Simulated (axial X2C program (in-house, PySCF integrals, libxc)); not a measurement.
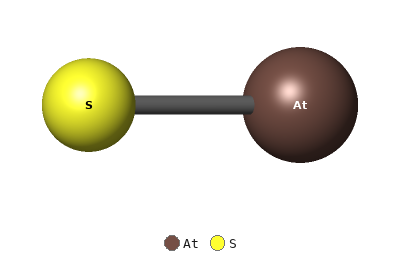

Fig. 1: The molecule at the reference distance of 2.530 Å.

## Relativistic diatomic calculation for AtS⁻

AtS⁻. The reference is closed-shell AtS⁻; the roots are vertical excitation energies. The distance is the PBE0 minimum at charge −1. Computed at this level: EOM-EE-CCSD, two-component X2C with atomic mean-field Coulomb and Gaunt terms, At dyall-acv3z, S dyall-av3z (cores contracted) (axial X2C program (in-house, PySCF integrals, libxc)).

### Input file
```
{"zs": [85, 16], "q": -1, "bas": ["dyall-acv3z", "dyall-av3z"], "r0": 2.5, "eom": "ee", "thr": -1.0, "nmax": 88}
```

The line is the task of a batch: nuclear charges, charge, bases, a first guess of the distance and further settings. This report covers the levels named above. The log is that of the reference distance 2.53 Å.

Hardware: 1 thread of Arm Neoverse V1, 24 GiB of memory available, shared host.

The run was one of a batch that the task file lists, launched with:
```bash
python <driver script> task.json out
```

### Output
```
two-component X2C + atomic mean field  HF
basis functions 226  fitting functions 1224  grid points 5084
iter        total energy     max residual
   1     -23275.216798168     5.74e+01
   2     -23276.881559508     7.16e+00
   3     -23277.005288246     2.01e+00
   4     -23277.015336609     4.34e-01
   5     -23277.015759120     8.94e-02
   6     -23277.015858842     6.33e-02
   7     -23277.015879797     1.64e-02
   8     -23277.015885212     8.39e-03
   9     -23277.015887961     6.09e-03
  10     -23277.015889337     4.17e-03
  11     -23277.015890072     1.36e-03
  12     -23277.015890229     9.44e-04
  13     -23277.015890259     3.91e-04
  14     -23277.015890264     9.23e-05
  15     -23277.015890266     5.47e-05
  16     -23277.015890266     3.00e-05
  17     -23277.015890266     5.42e-06
  18     -23277.015890266     2.47e-06
  19     -23277.015890266     6.86e-07
converged
one-electron -32346.02157562  Coulomb 9247.78753108  exact exchange -440.20961640  xc functional 0.00000000  nuclear repulsion 284.45889599  atomic mean-field constant -23.03112531
correlated 14  virtual 262  natural virtual 88  E(MP2) -0.315248990  MP2 remainder -0.044941531
iter   CCSD correlation   residual
   1     -0.286455523   1.24e-01
   2     -0.294280174   4.50e-02
   3     -0.295740365   1.61e-02
   4     -0.295775330   5.64e-03
   5     -0.295795371   2.31e-03
   6     -0.295797095   1.19e-03
   7     -0.295794042   7.01e-04
   8     -0.295799471   4.72e-04
   9     -0.295799536   3.23e-04
  10     -0.295798998   1.61e-04
  11     -0.295797803   6.70e-05
  12     -0.295797409   2.65e-05
  13     -0.295797253   1.15e-05
  14     -0.295797185   5.30e-06
  15     -0.295797170   2.54e-06
(T) -0.012622321038403496  T1 0.0188  D1 0.0311  max T2 0.051
EOM-EE-CCSD roots
2*Omega      energy/Eh   energy/eV  one-particle weight
    0       0.06403373      1.7424      0.938
    0       0.06549172      1.7821      0.937
    0       0.13512039      3.6768      0.940
    0       0.13704694      3.7292      0.915
    0       0.13797170      3.7544      0.925
    2       0.05664828      1.5415      0.938
    2       0.07810142      2.1252      0.926
    2       0.12175012      3.3130      0.927
    2       0.13393791      3.6446      0.929
    4       0.05271658      1.4345      0.939
    4       0.11982009      3.2605      0.930
    4       0.13296638      3.6182      0.931
    6       0.13967382      3.8007      0.927
```

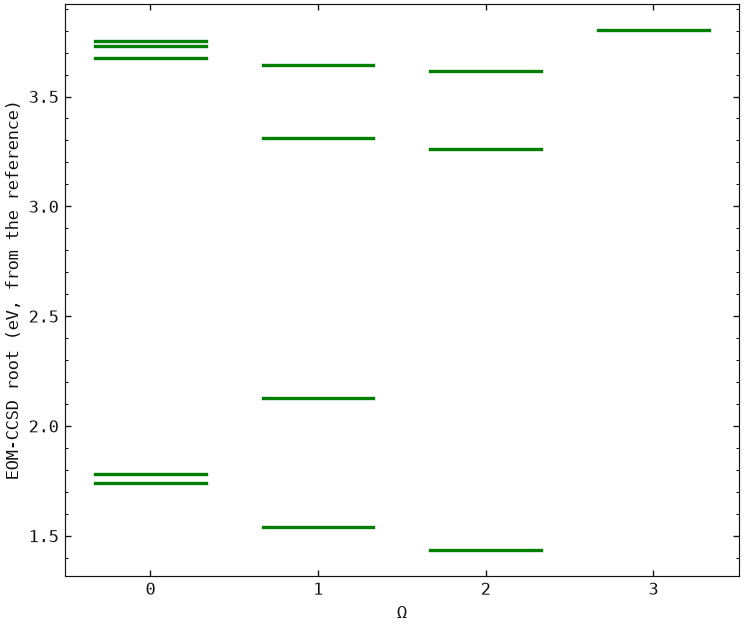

Fig. 2: EOM-CCSD roots by Ω at 2.53 Å. The lowest has Ω = 2 and lies at 1.434 eV, with one-particle weight 0.94.

### Results in brief

| quantity | value |
| --- | --- |
| outcome | converged |
| HF energy of the reference AtS⁻ | −23277.01589 hartree |
| MP2 energy of the reference AtS⁻ | −23277.33114 hartree |
| CCSD energy of the reference AtS⁻ (with the MP2 share of the virtual spinors left out of the coupled-cluster step) | −23277.35663 hartree |
| CCSD(T) energy of the reference AtS⁻ | −23277.36925 hartree |
| T1 diagnostic (spinor form; for a closed shell √2 times the usual value) | 0.019 |
| wall time | 60 s |
| peak memory | 0.86 GiB |
